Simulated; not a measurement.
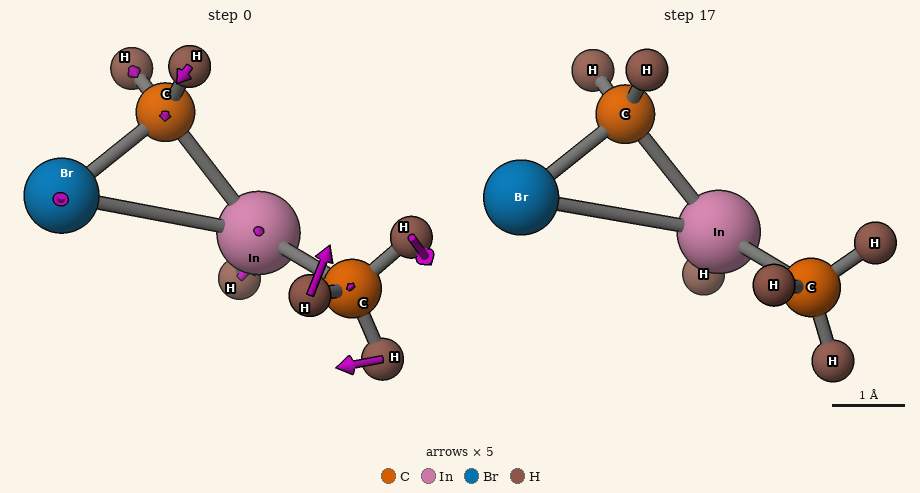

The structure of C2H6BrIn before (left) and after (right) a relaxation, at one scale. The purple arrows give the displacements, 5 times their true length.

The picture is a ball-and-stick view, seen from a free direction.

The start comes from PBE-D4/def2-SVP.

The calculation used RKS PBE0-D4/def2-TZVP.

The input:
```yaml
crystal:
  periodic: [false, false, false]
  atoms:
    - {symbol: C, position_ang: [-1.820871, 0.484954, 0.041485]}
    - {symbol: In, position_ang: [-0.144616, -0.899940, 0.134190]}
    - {symbol: C, position_ang: [1.850238, 0.042085, 0.248737]}
    - {symbol: Br, position_ang: [2.042596, 0.263040, -1.727605]}
    - {symbol: H, position_ang: [-2.752991, -0.021148, -0.271876]}
    - {symbol: H, position_ang: [-1.975009, 0.946981, 1.037155]}
    - {symbol: H, position_ang: [-1.575805, 1.288572, -0.680532]}
    - {symbol: H, position_ang: [-0.163598, -2.635258, -0.030039]}
    - {symbol: H, position_ang: [2.704881, -0.578314, 0.572898]}
    - {symbol: H, position_ang: [1.918376, 1.057829, 0.678587]}
basis:
  gaussian: {orbitals: def2-TZVP}
hamiltonian: {xc: pbe0, dispersion: d4}
relax: {f_tol: 0.005, max_steps: 150}
```

Command:
```bash
dft run in.yaml --threads 4 --pin off --events-out ev --progress --plain --max-ram 10444MiB
```

Describe what moved and what it gained.

Answer. The largest move after the best rigid fit is that of H7, 0.16 Å. By element the largest moves are H 0.16 Å, Br 0.05 Å, C 0.03 Å, In 0.03 Å. Near-neighbour distances that change, for instance: In2–C3 2.209 → 2.177 Å, C1–In2 2.176 → 2.146 Å, In2–Br4 3.099 → 3.071 Å, In2–H8 1.743 → 1.721 Å. After 15 accepted moves (17 points after the start) the energy has fallen by 1.03 kcal/mol. Largest force component: 0.53 eV/Å at the start, 0.00082 eV/Å at the end. The line search rejected the trial steps at points 12, 14 of the run, counted from 0. The forces were under the threshold at step 6 (counted from 0), but the run went on from there.

The PBE0-D4/def2-TZVP relaxation behind this (10 atoms in its input) took 70 s on 4 threads of Arm Neoverse V2. The host was shared, so the time is rough. The program was a development build.
